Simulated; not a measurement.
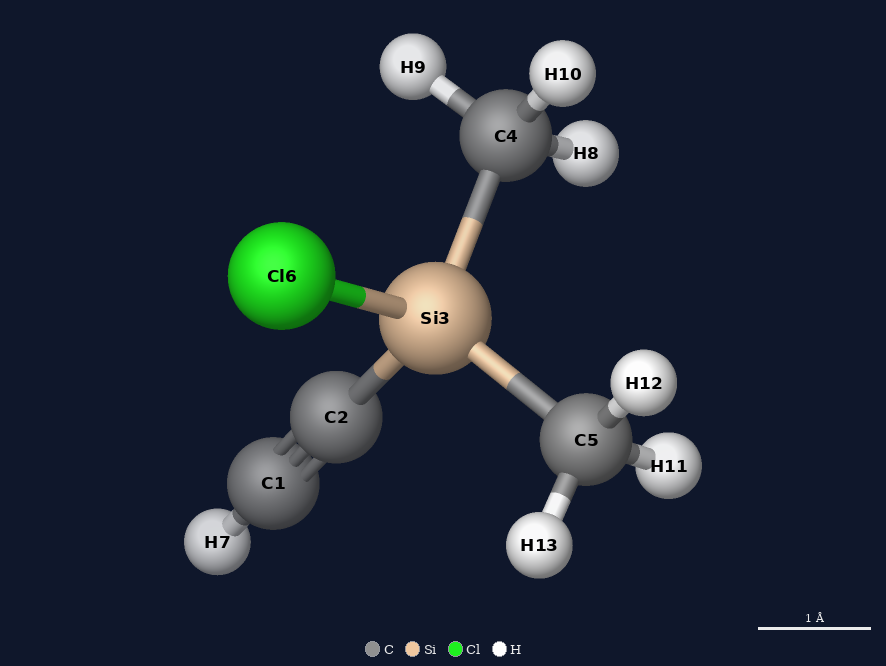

Orthographic view with a scale bar. Computed geometry: PBE-D4/def2-SVP optimisation. No frequency run is at hand to confirm it as a minimum.

Reconstruct the coordinates (Å) as seen: x to the right, y up, z towards the viewer, origin at the mean of the atomic positions.

```xyz
13
C4H7ClSi
C   -1.73  -1.38  -1.88
C   -1.16  -0.78  -0.97
Si  -0.27   0.11   0.38
C    0.36   1.76  -0.26
C    1.09  -0.98   1.07
Cl  -1.65   0.49   1.91
H   -2.23  -1.90  -2.68
H    1.08   1.60  -1.09
H   -0.47   2.38  -0.64
H    0.88   2.32   0.55
H    1.83  -1.22   0.28
H    1.61  -0.47   1.90
H    0.67  -1.93   1.45
```

Timing: the run behind this (13 atoms in its input) took 13 s of wall time on 2 threads of AMD EPYC 7R13. The host was shared, so the time is rough. The program was a development build.
